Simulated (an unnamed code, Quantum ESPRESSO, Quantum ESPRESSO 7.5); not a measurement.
**Mo(110), 4 layers, one monolayer of Li on longbridge sites against a metal electrode**

Aim: potential against charge for Mo(110), 4 layers, one monolayer of Li on longbridge sites facing a metal electrode, and the capacitance that follows.

Main program and level: Quantum ESPRESSO 7.5; plane-wave DFT, PBE, GBRV ultrasoft pseudopotentials (geometry by the unnamed code with PAW datasets; geometry under PBE).

## 1. Starting point

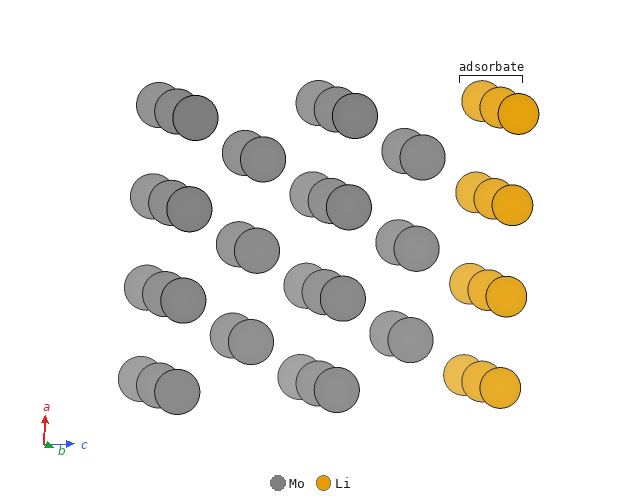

The starting structure, seen from the side, with the c axis across the page (molybdenum grey, lithium orange). 3×2×1 cells are drawn. Some periodic images of atoms are drawn too.

The cell holds 5 atoms: 4 Mo and 1 Li. Cell: a = 2.728 Å, b = 2.728 Å, c = 24.682 Å, α = 90.0°, β = 90.0°, γ = 70.5°. It derives from Mo. Vacuum lies along c.

## 2. Geometry from the unnamed code

The geometry comes first, from a plane-wave PAW code, so that the later runs on this slab share one structure.

Input file input.yaml:

```yaml
crystal:
  lattice:
    - [2.2273863607, -1.575, 0.0]
    - [2.2273863607, 1.575, 0.0]
    - [0.0, 0.0, 24.6821590822]
  atoms:
    - { symbol: Mo, position: [0.0, 0.0, 0.3160177347] }
    - { symbol: Mo, position: [0.5, 0.5, 0.4062605029] }
    - { symbol: Mo, position: [0.0, 0.0, 0.4965032711] }
    - { symbol: Mo, position: [0.5, 0.5, 0.5867460393] }
    - { symbol: Li, position: [0.0, 0.0, 0.6815182406] }
kpoints:
  mp_grid: { grid: [10, 10, 1] }
hamiltonian:
  xc: pbe
scf:
  occupations: { method: fermi_dirac, width: 0.1 }
  convergence: { dr2_threshold: 1.0e-08 }
efield:
  axis: 3
  dipole_correction: true
  ramp_position: 0.97
  ramp_width: 0.04
relax:
  f_tol: 0.01
  constraints: [{ sites: [0, 1] }]
output:
  write_potential: true
  write_density: true
  volumetric_format: npy
```

On the command line:

```
$ dft run input.yaml --threads 4 --pin off --max-ram 8192MiB --backend cpu --events-out ev --progress --plain --runs-dir out
```

Numbers of over 12 decimals in the logs are rounded to 6 here.

Log:

```text
Engine: dft, aarch64-unknown-linux-gnu
Pseudopotentials: kind: paw
Pseudopotential: Mo, paw, valence charge 14, recommended cutoff 420 eV (normal), Mo.paw
Pseudopotential: Li, paw, valence charge 3, recommended cutoff 420 eV (normal), Li.paw
Functional definition: PBE
  parameter kappa = 0.804
  parameter beta = 0.066725
  exchange = pbe_x(kappa = kappa, mu = beta*pi^2/3)
  correlation = pbe_c(beta = beta)
Crystal: 5 atoms, lattice volume = 173.177 Å³
Basis set: ecut = 420 eV, 3445 PW (Γ), exchange–correlation on 40×40×360 points (8 copies of the dense FFT grid, shifted against one another)
Bands: 36, of which v1, the nominal top of the filled ones, is band 30 counted from 1 (29 counted from 0)
Symmetry: 4 space group operations
Space group: Cmm2 (ITA 35), of the structure as read, at distance tolerance 5.6e-5 Å
k-points: 31 of 100
Non-local potential: Mo, projectors of the file, l = 0: 3, l = 1: 2, l = 2: 2, l = 3: 1
Non-local potential: Li, projectors of the file, l = 0: 3, l = 1: 2, l = 2: 1
PAW form: soft (Blöchl's): semilocal exchange-correlation on the pseudo side does not see the compensation charge
PAW one-centre angular grid: Mo, 590 points (default); XC on 64 Gauss nodes
PAW one-centre angular grid: Li, 110 points (default); XC on 64 Gauss nodes
Initial density: superposition of atomic densities (neutral atoms: chi_scale 0, normalization atom), corrected by the library's trained network
Initial wavefunctions: pseudopotential atomic-orbital guess
Functional: x = pbe(κ = 0.804, μ = 0.219515), c = pbe(β = 0.066725)
SCF iter   1: F=—  HF=-20026.906686 eV  |F-HF|=—  |Δ(HF+E_count)|=         —  Δρ=7.15e-3  dr2=3.75e0  ethr=1.77e-3  p=0.070 e·Å  D=7.32e-2 V/Å  ΔV_dip=-1.81 eV  dr2_dipole=2.61e0  V_vac-E_F(+/−)=3.16/4.96 eV  ⟨swp⟩=8.6  Hψ=11534  notcnv=0  defer=3
efield: sawtooth ramp at fractional position 0.9700 (set: `efield.ramp_position`, or a place that a band, a saddle search or an elastic batch's reference lends), width 0.0400; the density the first Hamiltonian is built on has a dipole p = 0.070 e·Å; the dipole correction subtracts the counter field D = 7.32e-2 V/Å, which shifts the + side's vacuum level by -1.81 eV against the − side's; the planar-averaged density in the ramp window peaks in size at 7.4e-5 e/Å³
automatic band count: the SCF goes on with 42 bands, as 36 were too few: the levels above may hold too much charge
preconditioner: auto → LDOS  [metal: Δε(μ)=0.025 eV  Ē_g=5.017 eV  σ=0.100 eV  W_gap=0.06  n_scr=16 (ndim 8)  ℏωp=14.1 eV  f_vac=0.495  D(μ)=4.01/eV (n_scr^D=16)  β→1.0]
SCF iter   2: F=—  HF=-20026.861499 eV  |F-HF|=—  |Δ(HF+E_count)|=   4.52e-2  Δρ=2.11e-3  dr2=4.39e-2  ethr=1.77e-3  p=0.050 e·Å  D=5.22e-2 V/Å  ΔV_dip=-1.29 eV  dr2_dipole=1.44e-2  V_vac-E_F(+/−)=3.42/4.71 eV  ⟨swp⟩=1.4  Hψ=1563  notcnv=0  defer=5
SCF iter   3: F=—  HF=-20026.860095 eV  |F-HF|=—  |Δ(HF+E_count)|=   1.40e-3  Δρ=7.39e-4  dr2=4.34e-3  ethr=7.44e-5  p=0.051 e·Å  D=5.29e-2 V/Å  ΔV_dip=-1.31 eV  dr2_dipole=1.73e-3  V_vac-E_F(+/−)=3.41/4.71 eV  ⟨swp⟩=1.8  Hψ=1596  notcnv=0  defer=16
SCF iter   4: F=—  HF=-20026.859827 eV  |F-HF|=—  |Δ(HF+E_count)|=   2.68e-4  Δρ=1.61e-4  dr2=2.59e-4  ethr=7.35e-6  p=0.050 e·Å  D=5.25e-2 V/Å  ΔV_dip=-1.29 eV  dr2_dipole=1.02e-4  V_vac-E_F(+/−)=3.40/4.70 eV  ⟨swp⟩=2.3  Hψ=1786  notcnv=0  defer=16
SCF iter   5: F=—  HF=-20026.859827 eV  |F-HF|=—  |Δ(HF+E_count)|=   4.91e-7  Δρ=8.69e-5  dr2=6.53e-5  ethr=4.40e-7  p=0.050 e·Å  D=5.24e-2 V/Å  ΔV_dip=-1.29 eV  dr2_dipole=3.56e-6  V_vac-E_F(+/−)=3.40/4.69 eV  ⟨swp⟩=2.5  Hψ=1965  notcnv=0  defer=16
SCF iter   6: F=—  HF=-20026.859821 eV  |F-HF|=—  |Δ(HF+E_count)|=   5.88e-6  Δρ=2.41e-5  dr2=4.62e-6  ethr=1.11e-7  p=0.050 e·Å  D=5.25e-2 V/Å  ΔV_dip=-1.30 eV  dr2_dipole=2.98e-7  V_vac-E_F(+/−)=3.39/4.69 eV  ⟨swp⟩=2.1  Hψ=1646  notcnv=0  defer=16
SCF iter   7: F=—  HF=-20026.859893 eV  |F-HF|=—  |Δ(HF+E_count)|=   7.24e-5  Δρ=1.04e-5  dr2=8.63e-7  ethr=7.84e-9  p=0.050 e·Å  D=5.25e-2 V/Å  ΔV_dip=-1.30 eV  dr2_dipole=9.67e-9  V_vac-E_F(+/−)=3.39/4.69 eV  ⟨swp⟩=2.4  Hψ=1855  notcnv=0  defer=16
SCF iter   8: F=—  HF=-20026.859893 eV  |F-HF|=—  |Δ(HF+E_count)|=   1.33e-7  Δρ=4.79e-6  dr2=1.60e-7  ethr=1.46e-9  p=0.050 e·Å  D=5.26e-2 V/Å  ΔV_dip=-1.30 eV  dr2_dipole=2.84e-9  V_vac-E_F(+/−)=3.39/4.68 eV  ⟨swp⟩=2.1  Hψ=1696  notcnv=0  defer=15
SCF iter   9: F=—  HF=-20026.859893 eV  |F-HF|=—  |Δ(HF+E_count)|=   4.82e-9  Δρ=2.34e-6  dr2=2.12e-8  ethr=2.70e-10  p=0.050 e·Å  D=5.26e-2 V/Å  ΔV_dip=-1.30 eV  dr2_dipole=6.83e-11  V_vac-E_F(+/−)=3.38/4.68 eV  ⟨swp⟩=2.2  Hψ=1782  notcnv=0  defer=15
SCF iter  10: F=-20026.859893 eV  HF=-20026.859893 eV  |F-HF|=6.69e-10  |Δ(HF+E_count)|=   4.27e-8  Δρ=7.21e-7  dr2=1.80e-9  ethr=1.69e-11  p=0.050 e·Å  D=5.27e-2 V/Å  ΔV_dip=-1.30 eV  dr2_dipole=2.22e-14  V_vac-E_F(+/−)=3.38/4.68 eV  ⟨swp⟩=9.8  Hψ=7616  notcnv=0
SCF 1 converged in 10 iterations: F = -20026.859893 eV  dr2 = 1.80e-9
  greatest PAW one-centre occupation: 1.000 electrons in one spin orbital (limit 2), on the Li atom at site 4 (counted from 0), in its partial waves of l = 0
relax step   1: F+E_penalty+E_count = -20026.85989341 eV  Δ(F+E_penalty+E_count) = +0.000e0 eV  max|allowed force component| = 2.868e-1 eV/Å  Δτ_max = 0.0000 Å  (10 SCF iters, accepted)
Bands: 42, of which v1, the nominal top of the filled ones, is band 30 counted from 1 (29 counted from 0)
Initial density: handed on by an earlier stage of this run
Initial wavefunctions: those handed on with the density
SCF iter   1: F=—  HF=-20026.931705 eV  |F-HF|=—  |Δ(HF+E_count)|=         —  Δρ=9.49e-3  dr2=2.57e0  ethr=3.10e-3  p=0.050 e·Å  D=5.27e-2 V/Å  ΔV_dip=-1.30 eV  dr2_dipole=6.43e-1  V_vac-E_F(+/−)=3.46/4.76 eV  ⟨swp⟩=3.7  Hψ=3093  notcnv=0  defer=18
efield: sawtooth ramp at fractional position 0.9700 (set: `efield.ramp_position`, or a place that a band, a saddle search or an elastic batch's reference lends), width 0.0400; the density the first Hamiltonian is built on has a dipole p = 0.050 e·Å; the dipole correction subtracts the counter field D = 5.27e-2 V/Å, which shifts the + side's vacuum level by -1.30 eV against the − side's; the planar-averaged density in the ramp window peaks in size at 6.9e-6 e/Å³
preconditioner: auto → LDOS  [metal: Δε(μ)=0.010 eV  Ē_g=5.097 eV  σ=0.100 eV  W_gap=0.02  n_scr=16 (ndim 8)  ℏωp=14.1 eV  f_vac=0.505  D(μ)=3.83/eV (n_scr^D=14)  β→1.0]
[...]
SCF iter   5: F=—  HF=-20026.874012 eV  |F-HF|=—  |Δ(HF+E_count)|=   1.01e-5  Δρ=6.87e-5  dr2=3.34e-5  ethr=6.66e-7  p=0.055 e·Å  D=5.78e-2 V/Å  ΔV_dip=-1.43 eV  dr2_dipole=9.39e-6  V_vac-E_F(+/−)=3.25/4.67 eV  ⟨swp⟩=2.0  Hψ=1597  notcnv=0  defer=24
SCF iter   6: F=—  HF=-20026.874034 eV  |F-HF|=—  |Δ(HF+E_count)|=   2.19e-5  Δρ=1.70e-5  dr2=1.75e-6  ethr=5.65e-8  p=0.055 e·Å  D=5.77e-2 V/Å  ΔV_dip=-1.42 eV  dr2_dipole=8.22e-8  V_vac-E_F(+/−)=3.25/4.68 eV  ⟨swp⟩=2.0  Hψ=1705  notcnv=0  defer=24
SCF iter   7: F=—  HF=-20026.874102 eV  |F-HF|=—  |Δ(HF+E_count)|=   6.75e-5  Δρ=5.50e-6  dr2=2.49e-7  ethr=2.96e-9  p=0.055 e·Å  D=5.76e-2 V/Å  ΔV_dip=-1.42 eV  dr2_dipole=1.59e-8  V_vac-E_F(+/−)=3.25/4.68 eV  ⟨swp⟩=2.5  Hψ=1943  notcnv=0  defer=24
SCF iter   8: F=—  HF=-20026.874102 eV  |F-HF|=—  |Δ(HF+E_count)|=   1.80e-7  Δρ=3.65e-6  dr2=6.89e-8  ethr=4.23e-10  p=0.055 e·Å  D=5.76e-2 V/Å  ΔV_dip=-1.42 eV  dr2_dipole=1.47e-10  V_vac-E_F(+/−)=3.25/4.68 eV  ⟨swp⟩=2.1  Hψ=1604  notcnv=0  defer=24
SCF iter   9: F=-20026.874102 eV  HF=-20026.874102 eV  |F-HF|=9.60e-10  |Δ(HF+E_count)|=   1.47e-8  Δρ=9.93e-7  dr2=4.76e-9  ethr=1.69e-11  p=0.055 e·Å  D=5.75e-2 V/Å  ΔV_dip=-1.42 eV  dr2_dipole=2.14e-9  V_vac-E_F(+/−)=3.26/4.68 eV  ⟨swp⟩=8.6  Hψ=8573  notcnv=0
SCF 3 converged in 9 iterations: F = -20026.874102 eV  dr2 = 4.76e-9
relax step   3: F+E_penalty+E_count = -20026.87410206 eV  Δ(F+E_penalty+E_count) = -1.421e-2 eV  max|allowed force component| = 2.442e-2 eV/Å  Δτ_max = 0.0964 Å  (9 SCF iters, accepted)
SCF iter   1: F=—  HF=-20026.874464 eV  |F-HF|=—  |Δ(HF+E_count)|=         —  Δρ=7.86e-4  dr2=5.95e-3  ethr=6.03e-4  p=0.055 e·Å  D=5.75e-2 V/Å  ΔV_dip=-1.42 eV  dr2_dipole=1.54e-4  V_vac-E_F(+/−)=3.26/4.68 eV  ⟨swp⟩=2.3  Hψ=2098  notcnv=0  defer=24
efield: sawtooth ramp at fractional position 0.9700 (set: `efield.ramp_position`, or a place that a band, a saddle search or an elastic batch's reference lends), width 0.0400; the density the first Hamiltonian is built on has a dipole p = 0.055 e·Å; the dipole correction subtracts the counter field D = 5.75e-2 V/Å, which shifts the + side's vacuum level by -1.42 eV against the − side's; the planar-averaged density in the ramp window peaks in size at 5.4e-6 e/Å³
preconditioner: auto → LDOS  [metal: Δε(μ)=0.010 eV  Ē_g=5.062 eV  σ=0.100 eV  W_gap=0.03  n_scr=16 (ndim 8)  ℏωp=14.1 eV  f_vac=0.502  D(μ)=4.42/eV (n_scr^D=16)  β→1.0]
SCF iter   2: F=—  HF=-20026.874271 eV  |F-HF|=—  |Δ(HF+E_count)|=   1.93e-4  Δρ=3.12e-4  dr2=6.13e-4  ethr=1.01e-5  p=0.056 e·Å  D=5.82e-2 V/Å  ΔV_dip=-1.44 eV  dr2_dipole=1.33e-4  V_vac-E_F(+/−)=3.24/4.68 eV  ⟨swp⟩=2.0  Hψ=1636  notcnv=0  defer=24
SCF iter   3: F=—  HF=-20026.874227 eV  |F-HF|=—  |Δ(HF+E_count)|=   4.45e-5  Δρ=1.67e-4  dr2=8.16e-5  ethr=1.04e-6  p=0.055 e·Å  D=5.79e-2 V/Å  ΔV_dip=-1.43 eV  dr2_dipole=4.87e-7  V_vac-E_F(+/−)=3.25/4.68 eV  ⟨swp⟩=2.5  Hψ=2075  notcnv=0  defer=24
SCF iter   4: F=—  HF=-20026.874231 eV  |F-HF|=—  |Δ(HF+E_count)|=   4.69e-6  Δρ=4.02e-5  dr2=1.00e-5  ethr=1.38e-7  p=0.055 e·Å  D=5.79e-2 V/Å  ΔV_dip=-1.43 eV  dr2_dipole=3.89e-7  V_vac-E_F(+/−)=3.25/4.68 eV  ⟨swp⟩=2.4  Hψ=1841  notcnv=0  defer=24
SCF iter   5: F=—  HF=-20026.874226 eV  |F-HF|=—  |Δ(HF+E_count)|=   5.42e-6  Δρ=1.41e-5  dr2=1.12e-6  ethr=1.70e-8  p=0.055 e·Å  D=5.78e-2 V/Å  ΔV_dip=-1.43 eV  dr2_dipole=8.56e-9  V_vac-E_F(+/−)=3.25/4.68 eV  ⟨swp⟩=2.2  Hψ=1807  notcnv=0  defer=24
SCF iter   6: F=—  HF=-20026.874297 eV  |F-HF|=—  |Δ(HF+E_count)|=   7.16e-5  Δρ=5.73e-6  dr2=2.10e-7  ethr=1.90e-9  p=0.055 e·Å  D=5.78e-2 V/Å  ΔV_dip=-1.43 eV  dr2_dipole=1.59e-8  V_vac-E_F(+/−)=3.25/4.68 eV  ⟨swp⟩=2.1  Hψ=1756  notcnv=0  defer=24
SCF iter   7: F=—  HF=-20026.874297 eV  |F-HF|=—  |Δ(HF+E_count)|=   3.38e-8  Δρ=2.57e-6  dr2=4.27e-8  ethr=3.55e-10  p=0.055 e·Å  D=5.77e-2 V/Å  ΔV_dip=-1.43 eV  dr2_dipole=1.19e-8  V_vac-E_F(+/−)=3.25/4.68 eV  ⟨swp⟩=2.7  Hψ=1983  notcnv=0  defer=24
SCF iter   8: F=-20026.874297 eV  HF=-20026.874297 eV  |F-HF|=6.55e-10  |Δ(HF+E_count)|=   1.96e-9  Δρ=9.81e-7  dr2=6.20e-9  ethr=1.69e-11  p=0.055 e·Å  D=5.77e-2 V/Å  ΔV_dip=-1.42 eV  dr2_dipole=1.29e-12  V_vac-E_F(+/−)=3.25/4.68 eV  ⟨swp⟩=10.0  Hψ=8078  notcnv=0
SCF 4 converged in 8 iterations: F = -20026.874297 eV  dr2 = 6.20e-9
relax step   4: F+E_penalty+E_count = -20026.87429749 eV  Δ(F+E_penalty+E_count) = -1.954e-4 eV  max|allowed force component| = 8.075e-3 eV/Å  Δτ_max = 0.0158 Å  (8 SCF iters, accepted)
NSCF: frozen V_eff on 31 k-points
the band table was solved once a step of the walk had ended and its energy, with any forces and stress, was formed, with the checks that follow a solve (6648 applications of the Hamiltonian). They found nothing against the state; the energy, forces and stress were not computed again (output.eigenvalues in the input reference)
WARN: The output density's exchange-correlation potential varies sharply where the density is thin. Do not read a vacuum level from v_tot or v_xc, or from such a field of the output density. On a cell that repeats whose density bears no net charge and no dipole along the vacuum's axis use v_es (v_loc + v_h of the components); under efield.dipole_correction with no amplitude use v_es + v_field, which holds any externa [...]
SCF converged after 8 iterations
Free energy (F): -20026.874297 eV
Harris-Foulkes:  -20026.874297 eV  (|F-HF|=6.55e-10)
Internal energy: -20026.731723 eV  (E = F + TS)
E sigma→0 (E₀):  -20026.803010 eV
Entropy (-TS):   -0.142575 eV (-28.515 meV/atom)
Fermi energy:    5.662784 eV
Dipole field:    D = 0.057708 V/Å  (p = 0.055229 e·Å, saw-weighted, corrected)
Work function:   Φ+ = 3.2524 eV   Φ− = 4.6768 eV
Levels:          The Fermi level and band energies are counted from a zero that moves with the ramp; work functions are not
--- Per-component energies (eV) ---
  E_band       = -1150.903689
  E_kinetic    = 1781.430187
  E_local      = -73490.154468  (includes V_loc(G=0)·N_el)
  E_nonlocal   = 539.360522
  E_hartree    = 35765.301772
  E_xc         = -741.676457
  E_vxc        = -925.786388  (∫ρ·V_xc dr)
  E_paw        = -12826.229862  (= ΣΔE_a)
  E_vpaw       = -588.645701  (= ΣTr[D̂ρ^β])
  E_aug_tail   = 0.000175  (compensation charges beyond the density's cutoff)
  E_efield     = 0.001594  (sawtooth field / dipole correction)
  E_vefield    = 2.281699  (∫n·V_field dr)
  E_ewald      = 28945.234815
  E_smearing   = -0.142575  (= −TS)
  E_closure    = -0.000000  (closes the sum)
  Σ components = -20026.874297   (vs F -20026.874297, Δ=0.00e0)
--- Forces (eV/Å), atoms counted from 1 ---
  atom   1  Mo     0.00000000     0.00000000     0.46594392
  atom   2  Mo     0.00000000    -0.00000000    -0.47774572
  atom   3  Mo     0.00000000     0.00000000     0.00807523
  atom   4  Mo     0.00000000     0.00000000     0.00708923
  atom   5  Li     0.00000000    -0.00000000    -0.00335252
  max |Σ_I F_I| component: 1.02e-5 eV/Å
--- Band table (eV; the first three rows and the last of 31) ---
  k-point 0: bands = [... 26 lower, 4.2386, 4.3128, 4.7920, 5.0231, 5.7993, 6.1407, 6.7028, 6.8867, ... 8 higher]
  k-point 1: bands = [... 26 lower, 4.0536, 4.3688, 4.8015, 4.9645, 5.6442, 5.9687, 6.5058, 6.7079, ... 8 higher]
  k-point 2: bands = [... 26 lower, 3.9911, 4.2101, 4.6334, 4.9376, 5.6181, 6.2047, 6.6537, 6.7284, ... 8 higher]
  k-point 30: bands = [... 26 lower, 5.8105, 6.1468, 6.4061, 6.6458, 6.9739, 7.7010, 8.5221, 8.5242, ... 8 higher]
--- Relaxed structure (4 steps of the walk, 3 accepted, 0 SCFs on fresh bases) ---
  F+E_penalty+E_count = -20026.87429749 eV   max|allowed force component| = 8.075e-3 eV/Å
  atoms:
    - { symbol: Mo, position: [0.0, 0.0, 0.316018] }
    - { symbol: Mo, position: [0.500000, 0.500000, 0.406261] }
    - { symbol: Mo, position: [-2.7228000436259275e-19, 2.7228000436259275e-19, 0.497129] }
    - { symbol: Mo, position: [0.500000, 0.500000, 0.586265] }
    - { symbol: Li, position: [1.9776404234519792e-18, -1.9776404234519792e-18, 0.676972] }
```

Elapsed: 18 s, on 4 threads of Arm Neoverse V2, shared host; peak memory 0.54 GiB; 69 s of CPU time.

Relaxation path:

| step | energy less that of the first step (eV) | largest force component (eV/Å) |
| --- | --- | --- |
| 1 | 0.0000 | 0.2868 |
| 2 | 0.0023 | 0.3371 |
| 3 | -0.0142 | 0.0244 |
| 4 | -0.0144 | 0.0081 |

Relaxation step 2 was tried and not accepted.

Forces are held to the 4 operations that the run works with; a distortion that breaks them can't arise in this run.

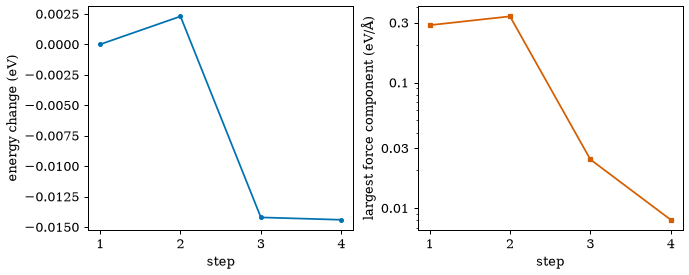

Energy and largest force along the relaxation.

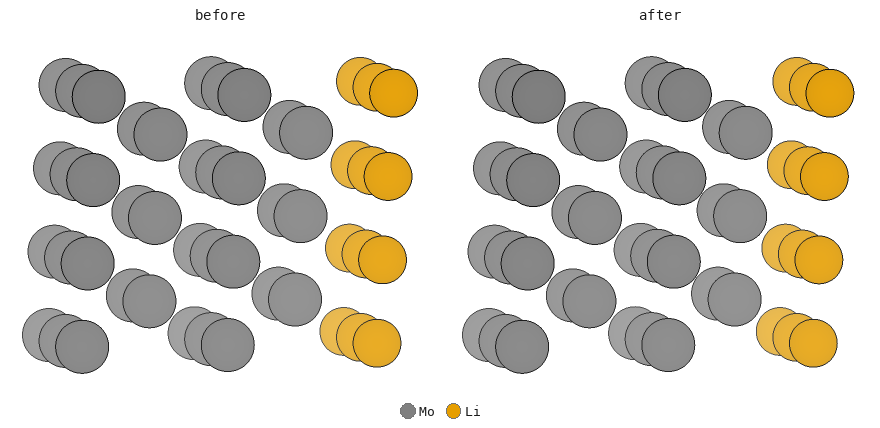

Before and after, at one scale.

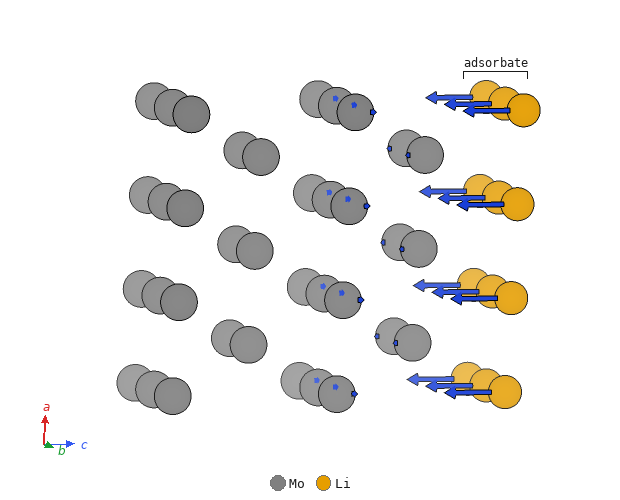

Displacements in the relaxation, exaggerated; the longest in the cell stands for 0.11 Å. 3×2×1 cells are drawn. Some periodic images of atoms are drawn too.

The atoms that moved most (Å):

| atom | dx | dy | dz | length |
| --- | --- | --- | --- | --- |
| Li5 | 0.000 | 0.000 | -0.112 | 0.112 |
| Mo3 | 0.000 | 0.000 | 0.015 | 0.015 |
| Mo4 | 0.000 | 0.000 | -0.012 | 0.012 |

The relaxation lowers the energy by 3 meV an atom. Held were the atoms numbered 1 and 2; the forces quoted are those on the free ones.

Numbers from this step:

* free energy: -20026.8743 eV
* energy at zero smearing: -20026.8030 eV
* smearing term TS: 0.1426 eV
* Fermi energy: 5.663 eV
* symmetry operations: 4
* work function of the upper face: 3.252 eV
* work function of the lower face: 4.677 eV
* dipole along the normal: 0.05523 e·Å

(Continued in part 2 of 5.)

[Logs are printed without paths, hosts, clocks, repeated set-up lines and the standing remarks that a program may print on its own settings, such as how far it seeks lower states.]

[Hosts, paths, dates, database ids (printed as entryN), source tags and the programs' standing remarks are cut or masked in the printed files.]

[Maps of the electrostatic potential energy from the unnamed code leave out the sawtooth potential of an applied field or a dipole correction, so their vacuum need not be flat; planar profiles and work functions include it.]
